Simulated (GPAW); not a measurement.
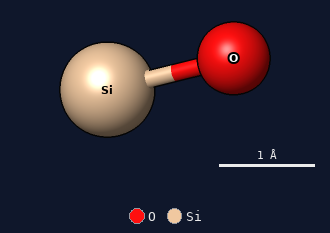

The structure (ball-and-stick view, seen at a tilt). Bond lengths as drawn: O–Si 1.51 Å.

## SiO: property calculation

- system: SiO, SMILES O=[Si]
- method: PBE/real-space grid, RKS, scalar-relativistic datasets (GPAW 26.7.0)

The geometry comes from this level: PBE0-D4/def2-TZVP.

## Output
```
__  _  _
 | _ |_)|_||  |
 |__||  | ||/\| - 26.7.0

units:  Angstrom and eV
cores:  1
OpenMP: False

Versions:
  Python: 3.12.14
  ASE:    3.29.0
  Numpy:  2.5.5
  Scipy:  1.18.1
  Libxc:  7.0.0

        _gpaw.cpython-312-x86_64-linux-gnu.so

Input parameters:
  mode=FD(),
  h=0.18,
  maxiter=150,
  xc=XC(name='PBE')

Diagonalizing LCAO Hamiltonian
Converting LCAO to fd mode
       .-------------------------.
      /|                         |
     / |                         |
    /  |                         |
   /   |                         |
  /    |                         |
 *     |                         |
 |     |                         |
 |     |                         |
 |     |       O   Si            |
 |     |                         |
 |     .-------------------------.
 |    /                         /
 |   /                         /
 |  /                         /
 | /                         /
 |/                         /
 *-------------------------*

Atoms  # Å, Bohr magnetons
|   | symbol |        x |        y |        z |    initial magnetic moments |
|---|--------|----------|----------|----------|-----------------------------|
| 0 |      O | 4.500000 | 4.500000 | 4.500000 | ( 0.0000,  0.0000,  0.0000) |
| 1 |     Si | 6.008728 | 4.500000 | 4.500000 | ( 0.0000,  0.0000,  0.0000) |

Unit cell  # Å
| periodic |         x |        y |        z |   lengths |    angles |
|----------|-----------|----------|----------|-----------|-----------|
|       no | 10.508728 | 0.000000 | 0.000000 | 10.508728 | 90.000000 |
|       no |  0.000000 | 9.000000 | 0.000000 |  9.000000 | 90.000000 |
|       no |  0.000000 | 0.000000 | 9.000000 |  9.000000 | 90.000000 |

Number of symmetries: 8
Symmetry operations  # r_c * U_cc + t_c -> r_c
|   | kind |            matrix            |
|---|------|------------------------------|
| 0 |  E   |  1, 0, 0,  0, 1, 0,  0, 0, 1 |
| 1 |  σ   |  1, 0, 0,  0, 1, 0,  0, 0,-1 |
| 2 |  σ   |  1, 0, 0,  0, 0, 1,  0, 1, 0 |
| 3 |  C4  |  1, 0, 0,  0, 0, 1,  0,-1, 0 |
| 4 |  C4  |  1, 0, 0,  0, 0,-1,  0, 1, 0 |
| 5 |  σ   |  1, 0, 0,  0, 0,-1,  0,-1, 0 |
| 6 |  σ   |  1, 0, 0,  0,-1, 0,  0, 0, 1 |
| 7 |  C2  |  1, 0, 0,  0,-1, 0,  0, 0,-1 |

BZ-sampling:
  Number of BZ points: 1
  Number of IBZ points: 1

  Monkhorst-Pack size: [1, 1, 1]
  Monkhorst-Pack shift: [0, 0, 0]

K-points  # in reciprocal-cell coordinates
|   |                                coordinates |     weight |
|---|--------------------------------------------|------------|
| 0 | (  0.00000000,   0.00000000,   0.00000000) | 1.00000000 |

Uniform wave function grid shape: (np.int64(59), np.int64(51), np.int64(51))
Spin-components: 1 (collinear spins)
Bands:           8
Projectors:      10
Spin-degeneracy: 2
Datatype:        float64

  Storage: CPU
  Wave functions: 9_821_376 bytes (9_821_376 per core)

Parallelization:
  kpt:    1
  domain: 1
  band:   1

Density:
  Valence electrons: 10.0
  Components: 1
  Grid points: [60 52 52]
  Charge: 0.0  # |e|

Potential:
  Grid points: [60 52 52]

species:
  O:
    name:    Oxygen
    Z:       8.0
    valence: 6
    core:    2
    charge:  0.0  # [|e|]
    file:    O.PBE.gz
    compensation charges:
      type: gauss
      rc: 0.21  # [Å]
      lmax: 2
    cutoffs:
      filter: 1.17  # [Å]
      core: 0.83  # [Å]
    projectors
    | kind |    occ | energy [eV] | rcut [Å] |
    |------|--------|-------------|----------|
    |   2s |  2.000 |     -23.961 |    0.688 |
    |   2p |  4.000 |      -9.029 |    0.598 |
    |    s |        |       3.251 |    0.688 |
    |    p |        |      18.182 |    0.598 |
    |    d |        |       0.000 |    0.619 |

    Using partial waves for O as LCAO basis

  Si:
    name:    Silicon
    Z:       14.0
    valence: 4
    core:    10
    charge:  0.0  # [|e|]
    file:    Si.PBE.gz
    compensation charges:
      type: gauss
      rc: 0.33  # [Å]
      lmax: 2
    cutoffs:
      filter: 1.86  # [Å]
      core: 2.06  # [Å]
    projectors
    | kind |    occ | energy [eV] | rcut [Å] |
    |------|--------|-------------|----------|
    |   3s |  2.000 |     -10.812 |    1.058 |
    |   3p |  2.000 |      -4.081 |    1.058 |
    |    s |        |      16.399 |    1.058 |
    |    p |        |      23.130 |    1.058 |
    |    d |        |       0.000 |    1.058 |

    Using partial waves for Si as LCAO basis

Reference energy: -9927.196551  # eV

eigensolver:
  PPCG
  Converge bands: occupied
  niter=2

density mixing:
  MSR1-Mixer
  Pratt-step length: 0.05
  Maximum mixing coefficient: 0.75
  Old densities: 10
  SVD Regularization: 0.005
  Good broyden scale: 1.0
  Trust region scale: 1.0
  Backstep threshold: 4.0
  History deletion threshold: 6.0
  Fourier metric: weight=20.0, sigma=0.015

occupation numbers:
  # Zero width

FastPoissonSolver using
    Stencil: 6*3+1=19 point O(h^6) finite-difference Laplacian
    FFT axes: []
    FST axes: [np.int64(1), np.int64(2), np.int64(0)]

xc functional:
  name: PBE with 2 nearest neighbor stencil
interpolation: tri-quintic # 5. degree polynomial

Initialization done in: 1.252 s

convergence criteria:
- Maximum [total energy] change in last 3 cyles: 0.0005 eV / valence electron
- Maximum integral of absolute [dens]ity change: 0.0001 electrons / valence electron
- Maximum integral of absolute [eigenst]ate change: 4e-08 eV^2 / valence electron
maximum number of iterations: 150

SCF iterations
|iter     |     time |      energy | eigst |  dens |
|---------|----------|-------------|-------|-------|
|iter:   1| 00:00:01 |  -14.422889 | +1.04 |       |
|iter:   2| 00:00:02 |  -13.528731 | -0.01 | -0.64 |
|iter:   3| 00:00:02 |  -11.639274 | +0.54 | -0.70 |
|iter:   4| 00:00:03 |  -11.479837 | +0.26 | -1.11 |
|iter:   5| 00:00:03 |  -11.468421 | -0.55 | -1.35 |
|iter:   6| 00:00:04 |  -11.445624 | -1.04 | -1.63 |
|iter:   7| 00:00:05 |  -11.445708 | -2.19 | -2.53 |
|iter:   8| 00:00:05 |  -11.445744c| -3.19 | -3.08 |
|iter:   9| 00:00:06 |  -11.445750c| -4.02 | -3.36 |
|iter:  10| 00:00:06 |  -11.445747c| -4.69 | -3.46 |
|iter:  11| 00:00:07 |  -11.445746c| -5.17 | -4.07c|
|iter:  12| 00:00:08 |  -11.445747c| -6.08 | -4.42c|
|iter:  13| 00:00:08 |  -11.445747c| -6.67 | -4.91c|
|iter:  14| 00:00:09 |  -11.445747c| -7.43c| -5.29c|

Converged in 14 steps
SCF loop duration: 8.082 s (0.577 s/step)
Energy contributions relative to reference atoms: (reference = -9927.196551)

Energy contributions:
  Kinetic:          17.886943
  Coulomb:         -19.600687
  Zero:              0.431410
  External:          0.000000
  Xc:              -10.163413
  Entropy:           0.000000
  Spinorbit:         0.000000
  ----------------------------
  Free energy:     -11.445747
  Extrapolated:    -11.445747

dipole moment: (0.621424, -0.000000, -0.000000)  # |e|*Ang

Fermi level: -5.115
Eigenvalues  # (at kpt = [0.000, 0.000, 0.000])
| band index |      eig [eV] | occ [0-2] |
|------------|---------------|-----------|
|          0 |       -23.426 |     2.000 |
|          1 |       -10.694 |     2.000 |
|          2 |        -8.106 |     2.000 |
|          3 |        -8.106 |     2.000 |
|          4 |        -7.429 |     2.000 |
|          5 |        -2.801 |     0.000 |
|          6 |        -2.801 |     0.000 |
|          7 |        -0.234 |     0.000 |

Gap: 4.628 eV
Transition (v -> c):
  (s=0, k=0, n=4, [0.00, 0.00, 0.00]) -> (s=0, k=0, n=5, [0.00, 0.00, 0.00])
No difference between direct/indirect transitions
vacuum-level: 0.000  # V
Energy: -11.44575 eV

Forces  # eV/Ang
|        x |        y |       z |
|----------|----------|---------|
| -1.63786 | -0.00000 | 0.00000 |  # O    0
|  1.65617 | -0.00000 | 0.00000 |  # Si   1

Force computation time: 0.029  # s
Forces (eV/Ang)
O    -1.6379   -0.0000    0.0000
Si    1.6562   -0.0000    0.0000
Dipole = 2.985 D
HOMO                    -7.429 eV
LUMO = -2.801 eV
Gap                     4.628 eV
```

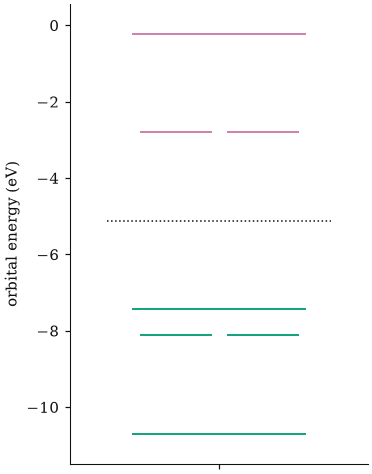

Orbital energies near the frontier; the dotted line parts filled from empty levels, and levels within 0.02 eV of each other stand side by side. Highest filled −7.43 eV, lowest empty −2.80 eV, 4.63 eV apart.

This output came from the following input.

## The input (run_sp.py)
```python
import numpy as np
from ase.io.zmatrix import parse_zmatrix
from ase.units import Debye
from gpaw import GPAW

mol = parse_zmatrix("""
O
Si 1 1.508728
""")
mol.center(vacuum=4.5)

calculator = GPAW(mode='fd', h=0.18, xc='PBE', maxiter=150, txt='-')
mol.calc = calculator

energy = mol.get_potential_energy()
print(f'Energy: {energy:.5f} eV')
forces = mol.get_forces()
print('Forces (eV/Ang)')
for symbol, f in zip(mol.symbols, forces):
    print(f'{symbol:2} {f[0]:9.4f} {f[1]:9.4f} {f[2]:9.4f}')
dipole = mol.get_dipole_moment() / Debye
print(f'Dipole = {np.linalg.norm(dipole):.3f} D')
homo, lumo = calculator.get_homo_lumo()
print(f'HOMO                    {homo:.3f} eV')
print(f'LUMO = {lumo:.3f} eV')
print(f'Gap                     {lumo - homo:.3f} eV')
```

Run as:
```bash
python3 run_sp.py
```

## Summary

```tsv
quantity	value
outcome	converged
energy relative to the program's reference atoms	−11.4457 eV
largest force	1.656 eV/Å
HOMO	−7.43 eV
LUMO	−2.80 eV
dipole moment	2.98 D
hardware	1 thread of Intel Xeon (Granite Rapids), 192 GiB of memory available, shared host
wall time	9.8 s
peak memory	0.38 GiB
```
